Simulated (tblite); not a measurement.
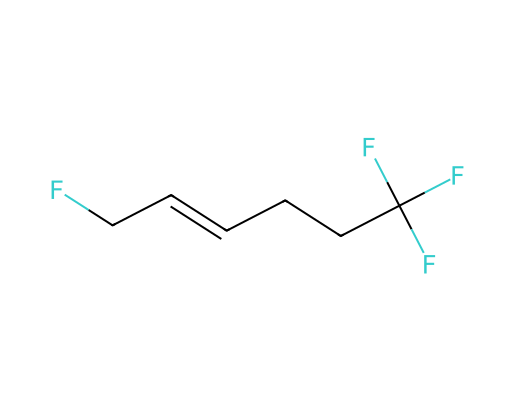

Figure made from data computed with tblite.

Write the SMILES.

FC/C=C/CCC(F)(F)F

What is the molecular formula?

C6H8F4.

An optimisation with GFN2-xTB gave a structure of which point group?

C1. Other conformers may differ.

The GFN2-xTB harmonic vibrations run behind this (18 atoms in its input) took 0.99 s (wall time) on one thread of Arm Neoverse N1, with a peak memory of 0.18 GiB. The host was shared with other jobs, which can slow a run.
